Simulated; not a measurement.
# In₃Ga₅As₈: crystal structure

In₃Ga₅As₈, tetragonal, space group I4̄m2 (No. 119), a = 8.239 Å and c = 11.707 Å. This is the relaxed structure, by r²SCAN.

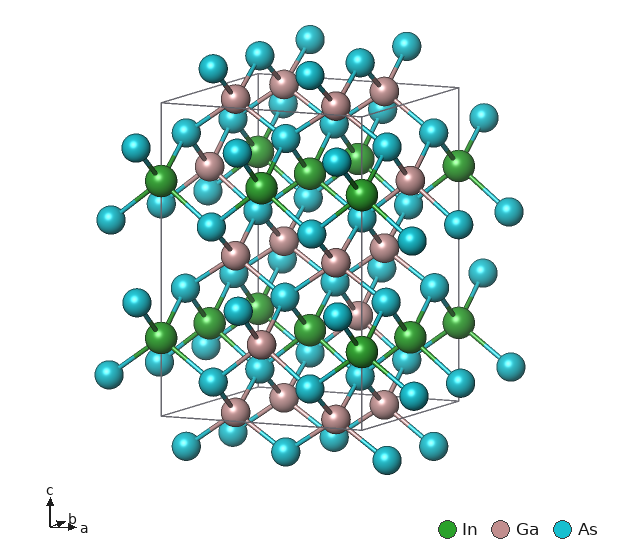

Thin lines mark the conventional cell. Atoms beyond the cell are drawn where they complete the neighbours of those inside.

Around each In lie four As, at the corners of a tetrahedron, 2.60–2.62 Å away. Each Ga has four As neighbours, 2.46–2.50 Å away, at the corners of a tetrahedron. The InAs₄ tetrahedra share corners with one another. The GaAs₄ tetrahedra share corners with one another. Taken together, the bonds run through the whole crystal in three dimensions.

With 2 formula units in a cell of 794.7 Å³ the density is 5.40 g/cm³. The structure was constructed for the calculation and doesn't come from an experiment.

The run (cell relaxation, r2SCAN, In3Ga5As8, 16 atoms, k-mesh 6×6×6, cutoff 500 eV) took 10 min on 4 threads of Intel Xeon at 2.50GHz (Skylake/Cascade Lake), shared host.
